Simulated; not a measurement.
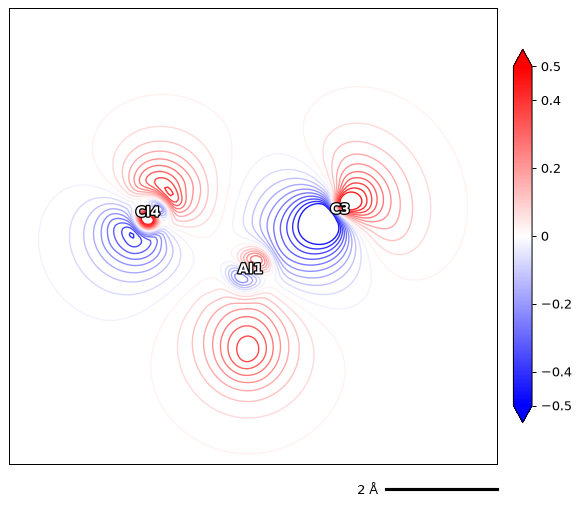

Figure. CH4AlCl···SiH4. The HOMO on the plane of atoms C3, Al1 and Cl4 (values in Å⁻³ᐟ²; the overall sign is arbitrary).

The product side of a reaction path; geometry: PBE0-D4/def2-TZVP.

Method: RKS PBE0-D4/def2-TZVPP.

```xyz
12

Al   -1.1999    0.3818    0.5152
Si    1.8245   -0.6717    0.6950
C    -1.3311    0.3946   -1.4244
Cl   -0.2087    2.0225    1.4415
H     0.3388   -0.9471    0.6719
H    -2.0645   -0.5269    1.4780
H     2.1225    0.3819   -0.2969
H     2.1883   -0.2868    2.0735
H     2.4436   -1.9622    0.3058
H    -2.1923    0.9942   -1.7388
H    -0.4458    0.8317   -1.8930
H    -1.4753   -0.6120   -1.8277
```

Q: What is the character of this orbital?

A: By Hirshfeld shares it lies mainly on C3 (about 30 %), Cl4 (about 20 %), H6 (about 20 %) and Al1 (about 20 %). Its energy is −7.94 eV.

The PBE0-D4/def2-TZVPP run behind this (12 atoms in its input) needed 3.6 s on 4 threads of Arm Neoverse V2. Command: `dft run in.yaml --threads 4 --pin off --events-out ev --progress --plain --max-ram 9574MiB`. The host was shared with other jobs. The program was a development build.
